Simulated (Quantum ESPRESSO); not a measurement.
# PbF2 (invented, CdI2 type): band edges, effective masses and transport, part 4 of 5

How do electrons and holes move in PbF2 (invented, CdI2 type)? Find the band edges, their curvature and the transport coefficients against doping.

Quantum ESPRESSO 7.5; DFT PBE, scalar-relativistic, plane waves, SSSP efficiency pseudopotentials.

So far, gap on the ground-state mesh (eV): step 2 (a first look on a coarse mesh) 3.27; step 3 (relaxing cell and atoms, occupations fixed, SCF threshold …) 3.04. The relaxed cell has a = 3.983, c = 5.080 Å (conventional setting).

### 5. Band mesh and path

A mesh of 18×18×12 points at fixed density shows where the extrema lie and feeds the interpolation.

Input file nscf.in:

```
&CONTROL
  verbosity = 'high'
  calculation = 'nscf'
  prefix      = 'x'
  outdir      = './tmp'
  pseudo_dir  = './pseudo'
/
&SYSTEM
  nbnd = 23
  ibrav       = 0
  nat         = 3
  ntyp        = 2
  ecutwfc     = 60.0
  ecutrho     = 480.0
  occupations = 'fixed'
/
&ELECTRONS
  diago_full_acc = .true.
  diago_thr_init = 1.0d-9
  conv_thr         = 1.0d-12
  mixing_beta      = 0.7
  electron_maxstep = 100
/
ATOMIC_SPECIES
 Pb    207.2000  Pb.upf
 F      18.9984  F.upf
CELL_PARAMETERS angstrom
     3.982809094    0.000000000    0.000000000
    -1.991404547    3.449213853    0.000000000
     0.000000000    0.000000000    5.080068683
ATOMIC_POSITIONS crystal
 Pb     0.000000000   0.000000000   0.000000000
 F      0.333333333   0.666666667   0.197558868
 F      0.666666667   0.333333333   0.802441132
K_POINTS automatic
 18 18 12 0 0 0
```

Launch:

```console
$ OMP_NUM_THREADS=1 mpirun -n 4 pw.x -nk 4 -in nscf.in > nscf.out
```

Log:

```text
[banner, memory and clock lines left out]
Program PWSCF v.7.5

     file Pb.upf: wavefunction(s)  6S renormalized

     Atomic positions and unit cell read from directory:
     ./tmp/x.save/

     Message from routine setup:
     using ibrav=0 with symmetry is DISCOURAGED, use correct ibrav instead

     G-vector sticks info

     bravais-lattice index     =            0
     lattice parameter (alat)  =       7.5264  a.u.
     unit-cell volume          =     470.9511 (a.u.)^3
     number of atoms/cell      =            3
     number of atomic types    =            2
     number of electrons       =        28.00
     number of Kohn-Sham states=           23
     kinetic-energy cutoff     =      60.0000  Ry
     charge density cutoff     =     480.0000  Ry
     Exchange-correlation=  SLA  PW   PBX  PBC
                           (   1   4   3   4   0   0   0)

     celldm(1)=   7.526418  celldm(2)=   0.000000  celldm(3)=   0.000000
     celldm(4)=   0.000000  celldm(5)=   0.000000  celldm(6)=   0.000000

     crystal axes: (cart. coord. in units of alat)
               a(1) = (   1.000000   0.000000   0.000000 )
               a(2) = (  -0.500000   0.866025   0.000000 )
               a(3) = (   0.000000   0.000000   1.275499 )

     reciprocal axes: (cart. coord. in units 2 pi/alat)
               b(1) = (  1.000000  0.577350 -0.000000 )
               b(2) = (  0.000000  1.154701  0.000000 )
               b(3) = (  0.000000 -0.000000  0.784007 )

     PseudoPot. # 1 for Pb read from file:
     ./pseudo/Pb.upf
     Pseudo is Projector augmented-wave + core cor, Zval = 14.0
     Shape of augmentation charge: PSQ
     Using radial grid of 1281 points,  6 beta functions with:
                l(1) =   0
                l(2) =   0
                l(3) =   1
                l(4) =   1
                l(5) =   2
                l(6) =   2
     Q(r) pseudized with 0 coefficients

     PseudoPot. # 2 for F  read from file:
     ./pseudo/F.upf
     Pseudo is Ultrasoft, Zval =  7.0
     Using radial grid of  799 points,  4 beta functions with:
                l(1) =   0
                l(2) =   0
                l(3) =   1
                l(4) =   1
     Q(r) pseudized with  8 coefficients,  rinner =    0.950   0.950   0.950

     atomic species   valence    mass     pseudopotential
     Pb               14.00   207.20000     Pb( 1.00)
     F                 7.00    18.99840     F ( 1.00)

     12 Sym. Ops., with inversion, found

   Cartesian axes

     site n.     atom                  positions (alat units)
         1        Pb     tau(   1) = (   0.0000000   0.0000000   0.0000000  )
         2        F      tau(   2) = (  -0.0000000   0.5773503   0.2519861  )
         3        F      tau(   3) = (   0.5000000   0.2886751   1.0235128  )

   Crystallographic axes

     site n.     atom                  positions (cryst. coord.)
         1        Pb     tau(   1) = (  0.0000000  0.0000000  0.0000000  )
         2        F      tau(   2) = (  0.3333333  0.6666667  0.1975589  )
         3        F      tau(   3) = (  0.6666667  0.3333333  0.8024411  )

     number of k points=   394
                       cart. coord. in units 2pi/alat
        k(    1) = (   0.0000000   0.0000000   0.0000000), wk =   0.0005144
        k(    2) = (   0.0000000   0.0000000   0.0653339), wk =   0.0010288
        k(    3) = (   0.0000000   0.0000000   0.1306678), wk =   0.0010288
        k(    4) = (   0.0000000   0.0000000   0.1960017), wk =   0.0010288
        k(    5) = (   0.0000000   0.0000000   0.2613356), wk =   0.0010288
        k(    6) = (   0.0000000   0.0000000   0.3266696), wk =   0.0010288
        [...]

                       cryst. coord.
        k(    1) = (   0.0000000   0.0000000   0.0000000), wk =   0.0005144
        k(    2) = (   0.0000000   0.0000000   0.0833333), wk =   0.0010288
        k(    3) = (   0.0000000   0.0000000   0.1666667), wk =   0.0010288
        k(    4) = (   0.0000000   0.0000000   0.2500000), wk =   0.0010288
        k(    5) = (   0.0000000   0.0000000   0.3333333), wk =   0.0010288
        k(    6) = (   0.0000000   0.0000000   0.4166667), wk =   0.0010288
        [...]

     Dense  grid:    83677 G-vectors     FFT dimensions: (  54,  54,  72)

     Smooth grid:    29477 G-vectors     FFT dimensions: (  40,  40,  48)

     Dynamical RAM for                 wfc:       1.30 MB

     Dynamical RAM for     wfc (w. buffer):       1.30 MB

     Dynamical RAM for           str. fact:       2.55 MB

     Dynamical RAM for           local pot:       0.00 MB

     Dynamical RAM for          nlocal pot:       1.92 MB

     Dynamical RAM for                qrad:       3.52 MB

     Dynamical RAM for          rho,v,vnew:       8.64 MB

     Dynamical RAM for           G-vectors:       5.01 MB

     Dynamical RAM for          h,s,v(r/c):       0.10 MB

     Dynamical RAM for          <psi|beta>:       0.01 MB

     Dynamical RAM for                 psi:       2.59 MB

     Dynamical RAM for                hpsi:       2.59 MB

     Dynamical RAM for                spsi:       2.59 MB

     Dynamical RAM for      wfcinit/wfcrot:       2.61 MB

     Dynamical RAM for           addusdens:      60.97 MB

     The potential is recalculated from file :
     ./tmp/x.save/charge-density

     Starting wfcs are   17 randomized atomic wfcs +    6 random wfcs
     Checking if some PAW data can be deallocated...
       PAW data deallocated on    2 nodes for type:  1

     Band Structure Calculation
     Davidson diagonalization with overlap

     Computing kpt #:     1  of    99 on this pool

     Computing kpt #:     2  of    99 on this pool

     Computing kpt #:     3  of    99 on this pool

     Computing kpt #:     4  of    99 on this pool

     Computing kpt #:     5  of    99 on this pool

     Computing kpt #:     6  of    99 on this pool

     Computing kpt #:     7  of    99 on this pool

     Computing kpt #:     8  of    99 on this pool

     Computing kpt #:     9  of    99 on this pool

     Computing kpt #:    10  of    99 on this pool

     Computing kpt #:    11  of    99 on this pool

     Computing kpt #:    12  of    99 on this pool

     Computing kpt #:    13  of    99 on this pool

     Computing kpt #:    14  of    99 on this pool

     Computing kpt #:    15  of    99 on this pool

     Computing kpt #:    16  of    99 on this pool

[...]
c_bands:  1 eigenvalues not converged

[...]
Computing kpt #:    92  of    99 on this pool

     Computing kpt #:    93  of    99 on this pool

     Computing kpt #:    94  of    99 on this pool

     Computing kpt #:    95  of    99 on this pool

     Computing kpt #:    96  of    99 on this pool

     Computing kpt #:    97  of    99 on this pool

     Computing kpt #:    98  of    99 on this pool

     Computing kpt #:    99  of    99 on this pool

     ethr =  1.00E-09,  avg # of iterations = 63.0

     End of band structure calculation

          k = 0.0000 0.0000 0.0000 (  3659 PWs)   bands (ev):

   -18.6344 -18.2890 -12.6729 -12.6214 -12.6214 -12.5850 -12.5850  -3.4344
    -0.0655  -0.0655   0.0687   0.0687   0.5967   0.6288   6.3682   9.7135
     9.7135   9.9844  15.4275  16.6407  17.1353  17.1353  19.8215

          k = 0.0000 0.0000 0.0653 (  3665 PWs)   bands (ev):

   -18.6334 -18.2901 -12.6725 -12.6214 -12.6214 -12.5850 -12.5850  -3.4342
    -0.0670  -0.0670   0.0708   0.0708   0.5108   0.7205   6.2676   9.7159
     9.7159  10.1679  15.4570  16.6354  17.0762  17.0762  19.8333

          k = 0.0000 0.0000 0.1307 (  3702 PWs)   bands (ev):

   -18.6304 -18.2931 -12.6714 -12.6216 -12.6216 -12.5850 -12.5850  -3.4337
    -0.0709  -0.0709   0.0764   0.0764   0.4212   0.8262   6.0236   9.7227
     9.7227  10.6596  15.5410  16.6038  16.9257  16.9257  19.8603

          k = 0.0000 0.0000 0.1960 (  3708 PWs)   bands (ev):

   -18.6263 -18.2973 -12.6698 -12.6217 -12.6217 -12.5850 -12.5850  -3.4330
    -0.0758  -0.0758   0.0836   0.0836   0.3461   0.9247   5.7398   9.7320
     9.7320  11.3513  15.6574  16.5083  16.7405  16.7405  19.3585

     [... levels at further points cut ...]
          k =-0.2778 0.5453-0.3267 (  3689 PWs)   bands (ev):

   -18.4441 -18.4369 -12.6493 -12.6145 -12.6135 -12.4538 -12.4228  -4.1447
    -0.9677  -0.9136  -0.2729   0.5788   0.5979   2.2039   7.1808   8.1735
     8.8090  12.0381  12.7445  15.7813  17.4413  18.3316  18.9028

     highest occupied, lowest unoccupied level (ev):     2.2260    5.2697

     XML data file, pseudopotentials, collected wavefunctions
```

Run time: 3.3 min. Hardware: 4 MPI ranks of Arm Neoverse V1, shared host; peak memory 0.13 GiB.

This step gave:

```yaml
gap_on_the_band_mesh: 3.044 eV
```

### 6. Bands along a path

The levels are followed along a path through the zone.

A path through the symmetry points, for the eye.

bands.in, as its differences from nscf.in of step 5:

```diff
@@ -2,3 +2,3 @@
   verbosity = 'high'
-  calculation = 'nscf'
+  calculation = 'bands'
   prefix      = 'x'
@@ -34,3 +34,12 @@
  F      0.666666667   0.333333333   0.802441132
-K_POINTS automatic
- 18 18 12 0 0 0
+K_POINTS crystal
+ 75
+   0.000000000  0.000000000  0.000000000 1
+   0.062500000  0.000000000  0.000000000 1
+   0.125000000  0.000000000  0.000000000 1
+   0.187500000  0.000000000  0.000000000 1
+   0.250000000  0.000000000  0.000000000 1
+   0.312500000  0.000000000  0.000000000 1
+   0.375000000  0.000000000  0.000000000 1
+   0.437500000  0.000000000  0.000000000 1
+      [... 67 more points cut here ...]
```

Launch:

```console
$ OMP_NUM_THREADS=1 mpirun -n 4 pw.x -nk 4 -in bands.in > bands.out
```

Log:

```text
[banner, memory and clock lines left out]
Program PWSCF v.7.5

     file Pb.upf: wavefunction(s)  6S renormalized

     Atomic positions and unit cell read from directory:
     ./tmp/x.save/

     Message from routine setup:
     using ibrav=0 with symmetry is DISCOURAGED, use correct ibrav instead

     G-vector sticks info

     bravais-lattice index     =            0
     lattice parameter (alat)  =       7.5264  a.u.
     unit-cell volume          =     470.9511 (a.u.)^3
     number of atoms/cell      =            3
     number of atomic types    =            2
     number of electrons       =        28.00
     number of Kohn-Sham states=           23
     kinetic-energy cutoff     =      60.0000  Ry
     charge density cutoff     =     480.0000  Ry
     Exchange-correlation=  SLA  PW   PBX  PBC
                           (   1   4   3   4   0   0   0)

     celldm(1)=   7.526418  celldm(2)=   0.000000  celldm(3)=   0.000000
     celldm(4)=   0.000000  celldm(5)=   0.000000  celldm(6)=   0.000000

     crystal axes: (cart. coord. in units of alat)
               a(1) = (   1.000000   0.000000   0.000000 )
               a(2) = (  -0.500000   0.866025   0.000000 )
               a(3) = (   0.000000   0.000000   1.275499 )

     reciprocal axes: (cart. coord. in units 2 pi/alat)
               b(1) = (  1.000000  0.577350 -0.000000 )
               b(2) = (  0.000000  1.154701  0.000000 )
               b(3) = (  0.000000 -0.000000  0.784007 )

     PseudoPot. # 1 for Pb read from file:
     ./pseudo/Pb.upf
     Pseudo is Projector augmented-wave + core cor, Zval = 14.0
     Shape of augmentation charge: PSQ
     Using radial grid of 1281 points,  6 beta functions with:
                l(1) =   0
                l(2) =   0
                l(3) =   1
                l(4) =   1
                l(5) =   2
                l(6) =   2
     Q(r) pseudized with 0 coefficients

     PseudoPot. # 2 for F  read from file:
     ./pseudo/F.upf
     Pseudo is Ultrasoft, Zval =  7.0
     Using radial grid of  799 points,  4 beta functions with:
                l(1) =   0
                l(2) =   0
                l(3) =   1
                l(4) =   1
     Q(r) pseudized with  8 coefficients,  rinner =    0.950   0.950   0.950

     atomic species   valence    mass     pseudopotential
     Pb               14.00   207.20000     Pb( 1.00)
     F                 7.00    18.99840     F ( 1.00)

     12 Sym. Ops., with inversion, found

   Cartesian axes

     site n.     atom                  positions (alat units)
         1        Pb     tau(   1) = (   0.0000000   0.0000000   0.0000000  )
         2        F      tau(   2) = (  -0.0000000   0.5773503   0.2519861  )
         3        F      tau(   3) = (   0.5000000   0.2886751   1.0235128  )

   Crystallographic axes

     site n.     atom                  positions (cryst. coord.)
         1        Pb     tau(   1) = (  0.0000000  0.0000000  0.0000000  )
         2        F      tau(   2) = (  0.3333333  0.6666667  0.1975589  )
         3        F      tau(   3) = (  0.6666667  0.3333333  0.8024411  )

     number of k points=    75
                       cart. coord. in units 2pi/alat
        k(    1) = (   0.0000000   0.0000000   0.0000000), wk =   0.0266667
        k(    2) = (   0.0625000   0.0360844   0.0000000), wk =   0.0266667
        k(    3) = (   0.1250000   0.0721688   0.0000000), wk =   0.0266667
        k(    4) = (   0.1875000   0.1082532   0.0000000), wk =   0.0266667
        k(    5) = (   0.2500000   0.1443376   0.0000000), wk =   0.0266667
        k(    6) = (   0.3125000   0.1804220   0.0000000), wk =   0.0266667
        [...]

                       cryst. coord.
        k(    1) = (   0.0000000   0.0000000   0.0000000), wk =   0.0266667
        k(    2) = (   0.0625000  -0.0000000   0.0000000), wk =   0.0266667
        k(    3) = (   0.1250000  -0.0000000   0.0000000), wk =   0.0266667
        k(    4) = (   0.1875000  -0.0000000   0.0000000), wk =   0.0266667
        k(    5) = (   0.2500000  -0.0000000   0.0000000), wk =   0.0266667
        k(    6) = (   0.3125000   0.0000000   0.0000000), wk =   0.0266667
        [...]

     Dense  grid:    83677 G-vectors     FFT dimensions: (  54,  54,  72)

     Smooth grid:    29477 G-vectors     FFT dimensions: (  40,  40,  48)

     Dynamical RAM for                 wfc:       1.30 MB

     Dynamical RAM for     wfc (w. buffer):       1.30 MB

     Dynamical RAM for           str. fact:       2.55 MB

     Dynamical RAM for           local pot:       0.00 MB

     Dynamical RAM for          nlocal pot:       1.92 MB

     Dynamical RAM for                qrad:       3.52 MB

     Dynamical RAM for          rho,v,vnew:       8.64 MB

     Dynamical RAM for           G-vectors:       5.01 MB

     Dynamical RAM for          h,s,v(r/c):       0.10 MB

     Dynamical RAM for          <psi|beta>:       0.01 MB

     Dynamical RAM for                 psi:       2.59 MB

     Dynamical RAM for                hpsi:       2.59 MB

     Dynamical RAM for                spsi:       2.59 MB

     Dynamical RAM for      wfcinit/wfcrot:       2.61 MB

     Dynamical RAM for           addusdens:      60.97 MB

     The potential is recalculated from file :
     ./tmp/x.save/charge-density

     Starting wfcs are   17 randomized atomic wfcs +    6 random wfcs
     Checking if some PAW data can be deallocated...
       PAW data deallocated on    2 nodes for type:  1

     Band Structure Calculation
     Davidson diagonalization with overlap

     Computing kpt #:     1  of    19 on this pool

     Computing kpt #:     2  of    19 on this pool

     Computing kpt #:     3  of    19 on this pool

     Computing kpt #:     4  of    19 on this pool

     Computing kpt #:     5  of    19 on this pool

     Computing kpt #:     6  of    19 on this pool

     Computing kpt #:     7  of    19 on this pool

     Computing kpt #:     8  of    19 on this pool

     Computing kpt #:     9  of    19 on this pool

     Computing kpt #:    10  of    19 on this pool

     Computing kpt #:    11  of    19 on this pool

     Computing kpt #:    12  of    19 on this pool

     Computing kpt #:    13  of    19 on this pool

     Computing kpt #:    14  of    19 on this pool

     Computing kpt #:    15  of    19 on this pool

     Computing kpt #:    16  of    19 on this pool

     Computing kpt #:    17  of    19 on this pool

     Computing kpt #:    18  of    19 on this pool

     Computing kpt #:    19  of    19 on this pool

     ethr =  1.00E-09,  avg # of iterations = 56.4

     End of band structure calculation

          k = 0.0000 0.0000 0.0000 (  3659 PWs)   bands (ev):

   -18.6344 -18.2890 -12.6729 -12.6214 -12.6214 -12.5850 -12.5850  -3.4344
    -0.0655  -0.0655   0.0687   0.0687   0.5967   0.6288   6.3682   9.7135
     9.7135   9.9844  15.4275  16.6407  17.1353  17.1353  19.8215

          k = 0.0625 0.0361 0.0000 (  3658 PWs)   bands (ev):

   -18.6287 -18.2936 -12.6722 -12.6213 -12.6158 -12.5828 -12.5820  -3.4673
    -0.1485  -0.1386   0.0970   0.1243   0.6009   0.7064   6.4273   9.3128
     9.7329  10.2881  15.5843  15.9527  17.1873  17.8861  19.2753

          k = 0.1250 0.0722 0.0000 (  3676 PWs)   bands (ev):

   -18.6123 -18.3066 -12.6703 -12.6216 -12.6072 -12.5731 -12.5695  -3.5577
    -0.2915  -0.2652   0.1076   0.2013   0.6079   0.9073   6.5940   8.7651
     9.7871  10.5931  15.1123  15.9796  17.3432  18.4493  18.8601

          k = 0.1875 0.1083 0.0000 (  3700 PWs)   bands (ev):

   -18.5873 -18.3263 -12.6680 -12.6230 -12.6060 -12.5587 -12.5376  -3.6855
    -0.4439  -0.4033   0.1047   0.2661   0.6087   1.1702   6.8337   8.2491
     9.8656  10.8290  14.3872  16.1040  17.6006  18.0495  18.3804

     [... levels at further points cut ...]
          k = 0.3333 0.5774 0.0000 (  3687 PWs)   bands (ev):

   -18.4405 -18.4405 -12.6517 -12.6132 -12.6132 -12.4372 -12.4372  -4.2232
    -0.8426  -0.8426  -0.1852   0.4809   0.4809   2.2029   8.2174   8.2174
     8.2683  12.0796  13.4972  13.4972  15.9643  15.9643  19.5955

     XML data file, pseudopotentials, collected wavefunctions
```

The job ended after 38 s (4 MPI ranks; peak memory 0.13 GiB; 2.5 min of CPU time).

Electronic bands along the path, in eV, zero at the Fermi or highest occupied level of the dense run; v1 is the highest filled band, c1 the lowest empty one:

| point | v4 | v3 | v2 | v1 | c1 | c2 | c3 | c4 |
| --- | --- | --- | --- | --- | --- | --- | --- | --- |
| Γ | -2.16 | -2.16 | -1.63 | -1.60 | 4.14 | 7.49 | 7.49 | 7.76 |
| M | -2.04 | -1.83 | -1.70 | -0.16 | 4.53 | 6.04 | 7.94 | 9.24 |
| K | -2.41 | -1.75 | -1.75 | -0.02 | 5.99 | 5.99 | 6.04 | 9.85 |
| Γ | -2.16 | -2.16 | -1.63 | -1.60 | 4.14 | 7.49 | 7.49 | 7.76 |
| A | -2.13 | -2.13 | -1.98 | -1.15 | 3.04 | 7.53 | 7.53 | 11.13 |
| L | -1.91 | -1.88 | -1.76 | -0.19 | 4.26 | 5.64 | 7.96 | 9.13 |
| H | -2.55 | -1.62 | -1.62 | 0.00 | 4.96 | 6.25 | 6.25 | 10.05 |
| A | -2.13 | -2.13 | -1.98 | -1.15 | 3.04 | 7.53 | 7.53 | 11.13 |
| jump to L | -1.91 | -1.88 | -1.76 | -0.19 | 4.26 | 5.64 | 7.96 | 9.13 |
| M | -2.04 | -1.83 | -1.70 | -0.16 | 4.53 | 6.04 | 7.94 | 9.24 |
| jump to H | -2.55 | -1.62 | -1.62 | 0.00 | 4.96 | 6.25 | 6.25 | 10.05 |
| K | -2.41 | -1.75 | -1.75 | -0.02 | 5.99 | 5.99 | 6.04 | 9.85 |

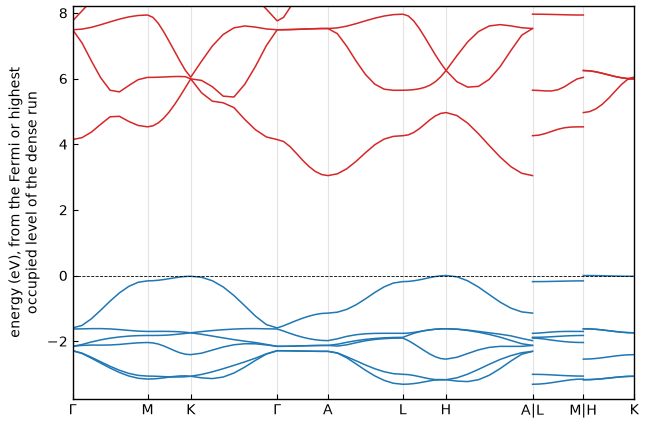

Electronic bands along the path; lines of filled and empty bands in two colours.

The path shows an indirect gap of 3.04 eV (valence top at H, conduction bottom at A). The least direct gap is 4.19 eV.

(Continued in part 5 of 5.)

[Launcher and loader lines and one remark on files are left out of these logs.]

[Logs are printed without paths, hosts, clocks, repeated set-up lines and the standing remarks that a program may print on its own settings, such as how far it seeks lower states.]

[Hosts, paths, dates, database ids (printed as entryN), source tags and the programs' standing remarks are cut or masked in the printed files.]
